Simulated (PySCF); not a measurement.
**C6H7N (4-methylpyridine) at 6 levels**

Wanted: a comparison of 6 runs (PBE/6-31G*, SVWN5/6-31G*, TPSS/6-31G*, r2SCAN/6-31G*, revPBE/6-31G*, CCSD(T)/6-31G*) of C6H7N (4-methylpyridine). 

Program for the calculation: PySCF 2.14.0.

1 further run of the same task is left out (set aside as unsound or not needed).

## (1) Starting point

C6H7N has 14 atoms, charge 0, and is taken as a singlet. As SMILES, `Cc1ccncc1`. Geometry: relaxed at GFN2-xTB.

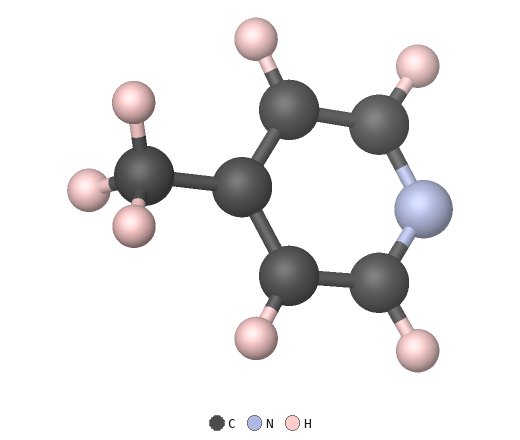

Viewed from a chosen angle; carbon dark grey, nitrogen light blue, hydrogen pink.

## (2) The energy at PBE/6-31G(d) (spherical functions) (run 1)

job.py

```python
from pyscf import gto, dft

mol = gto.Mole()
mol.atom = '''
C      1.028351    -2.330675     2.810760
C      0.281777    -0.601008     0.703299
C     -1.243553    -1.428047    -1.269934
C     -1.911193     0.264070    -3.152819
N     -1.175561     2.650549    -3.188686
C      0.276165     3.443572    -1.315230
C      1.052464     1.912176     0.659250
H      1.143889    -4.275883     2.157160
H     -0.382764    -2.244976     4.310673
H      2.839219    -1.775889     3.608697
H     -1.897247    -3.360084    -1.337340
H     -3.093992    -0.318230    -4.717153
H      0.841382     5.407225    -1.410303
H      2.241064     2.657182     2.141646
'''
mol.unit = 'bohr'
mol.verbose = 4
mol.max_memory = 1860
mol.basis = '6-31g*'
mol.charge = 0
mol.build()

mf = dft.RKS(mol, xc='pbe')
mf.grids.level = 5
mf.conv_tol = 1e-10
mf.kernel()
if not mf.converged:
    mf = mf.newton().run(mf.mo_coeff, mf.mo_occ)

e_final = mf.e_tot
print(f'total energy: {e_final:.8f} hartree')
```

Launch:

```console
$ OMP_NUM_THREADS=1 python job.py
```

The log of the run:

```text
PySCF version 2.14.0

[... 87 lines left out ...]
converged SCF energy = -287.220345844982
total energy: -287.22034584 hartree
```

It took 63 s on 1 thread of Intel Xeon at 2.70GHz, shared host; peak memory 0.62 GiB.

## (3) The energy at SVWN5/6-31G(d) (spherical functions) (run 2)

run.py

```python
from pyscf import gto, dft

mol = gto.M(
    atom=[
    ('C', (0.544180, -1.233340, 1.487390)),
    ('C', (0.149110, -0.318040, 0.372170)),
    ('C', (-0.658060, -0.755690, -0.672020)),
    ('C', (-1.011360, 0.139740, -1.668400)),
    ('N', (-0.622080, 1.402610, -1.687380)),
    ('C', (0.146140, 1.822260, -0.695990)),
    ('C', (0.556940, 1.011880, 0.348860)),
    ('H', (0.605320, -2.262700, 1.141520)),
    ('H', (-0.202550, -1.187990, 2.281110)),
    ('H', (1.502450, -0.939760, 1.909640)),
    ('H', (-1.003980, -1.778080, -0.707690)),
    ('H', (-1.637270, -0.168400, -2.496210)),
    ('H', (0.445240, 2.861380, -0.746300)),
    ('H', (1.185920, 1.406120, 1.133310)),
],
    basis='6-31g*',
    max_memory=1860,
    verbose=4,
)

calc0 = dft.RKS(mol, xc='svwn')
calc0.conv_tol = 1e-10
calc0.grids.level = 5
calc0.kernel()
if not calc0.converged:
    calc0 = calc0.newton().run(calc0.mo_coeff, calc0.mo_occ)

e_tot = calc0.e_tot
print('Final energy', e_tot)
```

Launch:

```console
$ OMP_NUM_THREADS=1 python run.py
```

The log of the run:

```text
PySCF version 2.14.0

[... 88 lines left out ...]
converged SCF energy = -284.98782887156
Final energy -284.9878288715597
```

It took 41 s on 1 thread of Intel Xeon at 2.70GHz, shared host; peak memory 0.43 GiB.

## (4) The energy at TPSS/6-31G(d) (spherical functions) (run 3)

calc.py

```python
from pyscf import gto, dft

molecule = gto.M(
    atom=[
    ('C', (0.544180, -1.233340, 1.487390)),
    ('C', (0.149110, -0.318040, 0.372170)),
    ('C', (-0.658060, -0.755690, -0.672020)),
    ('C', (-1.011360, 0.139740, -1.668400)),
    ('N', (-0.622080, 1.402610, -1.687380)),
    ('C', (0.146140, 1.822260, -0.695990)),
    ('C', (0.556940, 1.011880, 0.348860)),
    ('H', (0.605320, -2.262700, 1.141520)),
    ('H', (-0.202550, -1.187990, 2.281110)),
    ('H', (1.502450, -0.939760, 1.909640)),
    ('H', (-1.003980, -1.778080, -0.707690)),
    ('H', (-1.637270, -0.168400, -2.496210)),
    ('H', (0.445240, 2.861380, -0.746300)),
    ('H', (1.185920, 1.406120, 1.133310)),
],
    spin=0,
    basis='6-31g*',
    verbose=3,
    max_memory=1860,
)

myscf = dft.RKS(molecule, xc='tpss')
myscf.grids.level = 5
myscf.conv_tol = 1e-10
myscf.kernel()
if not myscf.converged:
    myscf = myscf.newton().run(myscf.mo_coeff, myscf.mo_occ)

etot = myscf.e_tot
print(f'total energy: {etot:.8f} hartree')
```

Launch:

```console
$ OMP_NUM_THREADS=1 python calc.py
```

The log of the run:

```text
converged SCF energy = -287.648836174164
total energy: -287.64883617 hartree
```

It took 1.8 min on 1 thread of Intel Xeon at 2.70GHz, shared host; peak memory 0.67 GiB.

Runs 4 to 5 aren't shown in full; the table further down has their settings and results.

## (5) The energy at CCSD(T)/6-31G(d) (spherical functions) (run 6)

run.py

```python
from pyscf import gto, scf, cc

mol = gto.Mole()
mol.atom = '''
C        0.544180      -1.233340       1.487390
C        0.149110      -0.318040       0.372170
C       -0.658060      -0.755690      -0.672020
C       -1.011360       0.139740      -1.668400
N       -0.622080       1.402610      -1.687380
C        0.146140       1.822260      -0.695990
C        0.556940       1.011880       0.348860
H        0.605320      -2.262700       1.141520
H       -0.202550      -1.187990       2.281110
H        1.502450      -0.939760       1.909640
H       -1.003980      -1.778080      -0.707690
H       -1.637270      -0.168400      -2.496210
H        0.445240       2.861380      -0.746300
H        1.185920       1.406120       1.133310
'''
mol.verbose = 3
mol.spin = 0
mol.max_memory = 1860
mol.basis = '6-31g*'
mol.build()

mf = scf.RHF(mol)
mf.conv_tol = 1e-10
mf.kernel()
if not mf.converged:
    mf = mf.newton().run(mf.mo_coeff, mf.mo_occ)

mycc = cc.CCSD(mf, frozen=7)
mycc.kernel()
e_t = mycc.ccsd_t()
e_tot = mycc.e_tot + e_t
print(f'total energy: {e_tot:.8f} hartree')
```

Launch:

```console
$ OMP_NUM_THREADS=1 python run.py
```

The log of the run:

```text
converged SCF energy = -285.733398765244
E(CCSD) = -286.6842054052556  E_corr = -0.9508066400119468
CCSD(T) correction = -0.0399068522245669
total energy: -286.72411226 hartree
```

It took 2.7 min on 1 thread of Intel Xeon at 2.70GHz, shared host; peak memory 1.1 GiB.

## (6) The series

```tsv
run	level	integration grid	frozen core orbitals	energy (Eh)	dipole moment (D) of the reference	HOMO energy (eV)	LUMO energy (eV)	wall time
1	PBE/6-31G* (spherical functions)	5	–	-287.220346	2.56	-5.36	-1.15	63 s
2	SVWN5/6-31G* (spherical functions)	5	–	-284.987829	2.65	-5.42	-1.34	41 s
3	TPSS/6-31G* (spherical functions)	5	–	-287.648836	2.55	-5.51	-1.02	1.8 min
4	r2SCAN/6-31G* (spherical functions)	5	–	-287.421495	2.63	-5.76	-1.05	93 s
5	revPBE/6-31G* (spherical functions)	5	–	-287.513981	2.54	-5.33	-1.09	59 s
6	CCSD(T)/6-31G* (spherical functions)	–	7	-286.724112	2.70	-9.30	3.56	2.7 min
```

## (7) Summary of results

| quantity | value |
| --- | --- |
| run 6: total energy | -286.72411 Eh |
| run 6: dipole moment (Hartree–Fock density) | 2.70 D |
| run 6: HOMO energy (Hartree–Fock orbitals) | -9.30 eV |
| run 6: LUMO energy (Hartree–Fock orbitals) | 3.56 eV |
| run 6: HOMO–LUMO gap (Hartree–Fock orbitals) | 12.86 eV |
| run 6: correlation energy (7 core orbitals frozen) | -990.7 mEh |
| run 6: (T) correction | -39.91 mEh |
| run 6: T1 diagnostic | 0.012 |

In words: Over runs 1, 2, 3, 4, 5 the dipole moment (its size) runs from 2.54 D (revPBE/6-31G*) to 2.65 D (SVWN5/6-31G*). Over runs 1, 2, 3, 4, 5 the HOMO–LUMO gap runs from 4.08 eV (SVWN5/6-31G*) to 4.70 eV (r2SCAN/6-31G*). Totals of different functionals can't be ranked against each other. All runs together took 8.7 min, the longest 2.7 min.
